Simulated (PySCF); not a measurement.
**NMR shielding calculation, with input and output: C4H8Se**

C4H8Se (selenacyclopentane), SMILES C1CC[Se]C1, computed with GIAO PBE0/pcSseg-1 NMR shielding, non-relativistic, gas phase (PySCF 2.14.0).

The geometry comes from this level: GFN2-xTB, MD frame at 6600 fs, 350 K. Figures and captions count atoms from 1; the log counts them from 0 in places.

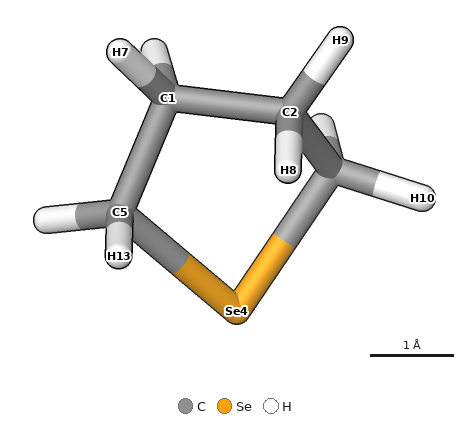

The structure (stick view, seen at a tilt; atoms are numbered from 1 in the order of the input). Bond lengths as drawn: C–C 1.51 to 1.54 Å, C–H 1.04 to 1.15 Å and C–Se 2.07 to 2.08 Å.

**Input file**
```
{"job": {"kind": "nmr", "xc": "PBE0", "basis": "pcSseg-1", "pop": false}, "charge": 0, "multiplicity": 1}
C      0.937688     2.136819     3.226510
C     -0.573890     2.041576     3.322603
C     -0.955452     1.659677     1.875209
Se    -0.172104     3.202832     0.744452
C      1.230442     3.279636     2.284935
H      1.379895     1.252496     2.897799
H      1.454859     2.328979     4.169583
H     -0.856727     3.049370     3.512810
H     -1.041193     1.387407     4.083434
H     -2.096403     1.697334     1.741261
H     -0.531860     0.742174     1.454757
H      2.189348     3.214626     1.744465
H      0.952363     4.236654     2.696063
```

The first line tells a small driver script what to run in PySCF; the rest is the geometry in Å.

Hardware: 1 CPU thread, shared host.

Run as:
```bash
OMP_NUM_THREADS=1 python <driver script> task.json out
```

**The program's output**
```
coarse grid: 47832 points
cycle   1  E = -2557.9911881934  dE = -6.622e-01  |g| = 6.843e-01  |ddm| = 3.253e+00
cycle   2  E = -2557.9963134209  dE = -5.125e-03  |g| = 4.264e-01  |ddm| = 4.820e-01
cycle   3  E = -2558.0136732889  dE = -1.736e-02  |g| = 1.494e-01  |ddm| = 3.432e-01
cycle   4  E = -2558.0186272945  dE = -4.954e-03  |g| = 4.249e-02  |ddm| = 1.836e-01
cycle   5  E = -2558.0191623988  dE = -5.351e-04  |g| = 1.035e-02  |ddm| = 5.022e-02
cycle   6  E = -2558.0191868239  dE = -2.443e-05  |g| = 1.165e-03  |ddm| = 7.747e-03
cycle   7  E = -2558.0191871034  dE = -2.795e-07  |g| = 3.681e-04  |ddm| = 1.454e-03
final grid: 100888 points
cycle   8  E = -2558.0191906213  dE = -1.223e-08  |g| = 4.673e-04  |ddm| = 1.550e-03
cycle   9  E = -2558.0191905472  dE =  7.413e-08  |g| = 7.017e-04  |ddm| = 1.058e-03
cycle  10  E = -2558.0191906775  dE = -1.304e-07  |g| = 4.061e-05  |ddm| = 6.389e-04
cycle  11  E = -2558.0191906779  dE = -3.406e-10  |g| = 7.948e-06  |ddm| = 3.455e-05
```

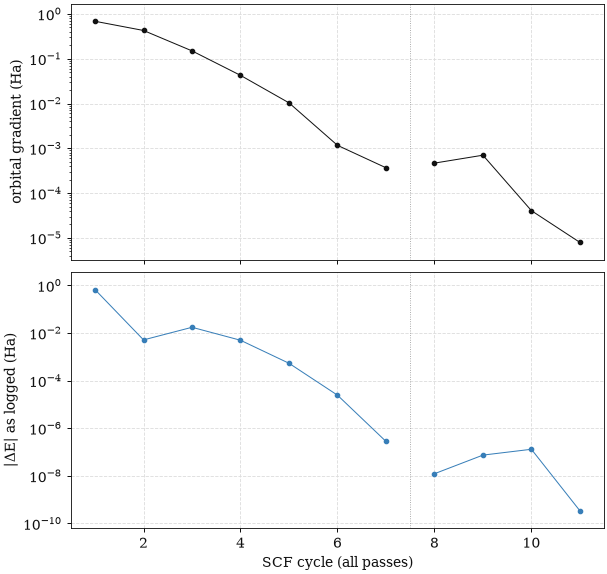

Convergence of the self-consistent field: orbital gradient and size of the energy change against the SCF cycle. The dotted line marks the change from a coarse to the final integration grid. The first 7 cycles use a coarse grid, the final grid takes over at cycle 8, and the field converges after 11 cycles in all.

```
converged SCF energy = -2558.0191906779

GIAO shielding tensors (ppm)
atom      isotropic    diamagn.    paramagn.     s11        s22        s33       span
  0 C      159.181     244.039     -84.858    143.017    160.045    174.482     31.466
  1 C      148.338     250.875    -102.537    127.355    146.076    171.583     44.228
  2 C      138.217     242.673    -104.456     98.296    147.938    168.418     70.122
  3 Se    1392.806    2999.372   -1606.566    902.099   1339.358   1936.960   1034.861
  4 C      149.534     249.715    -100.182     99.778    161.926    186.897     87.120
  5 H       31.769      31.499       0.270     27.701     28.142     39.464     11.764
  6 H       29.715      25.162       4.552     24.425     26.714     38.005     13.581
  7 H       30.903      32.450      -1.547     26.802     28.843     37.065     10.263
  8 H       29.013      28.706       0.307     23.529     25.856     37.655     14.126
  9 H       27.330      28.539      -1.208     21.746     25.028     35.217     13.470
 10 H       28.210      30.236      -2.026     22.136     25.913     36.581     14.445
 11 H       27.689      28.729      -1.040     20.745     26.443     35.879     15.134
 12 H       28.155      30.173      -2.017     20.746     26.996     36.724     15.978
```

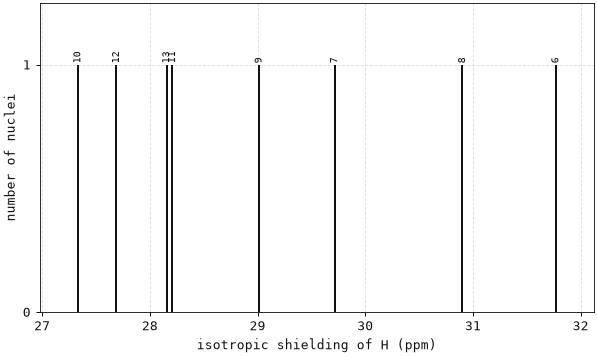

Isotropic shieldings of the hydrogen nuclei in this fixed geometry, labelled by atom number; shielding grows to the right, so chemical shift grows to the left. The least shielded is H10 (27.3 ppm), the most shielded H6 (31.8 ppm).

**Results in brief**

```tsv
quantity	value
outcome	converged
total energy	−2558.019191 hartree
HOMO	−5.89 eV
LUMO	−0.22 eV
dipole moment	2.18 D
isotropic shielding, C	138.2 to 159.2 ppm
isotropic shielding, Se	1392.8 ppm
isotropic shielding, H	27.3 to 31.8 ppm
wall time	23 s
peak memory	0.82 GiB
```

**Notes**

Spin–orbit coupling is left out, which matters for the heavy atoms.

Hardware: one thread of Arm Neoverse N1. The machine was shared with other jobs.
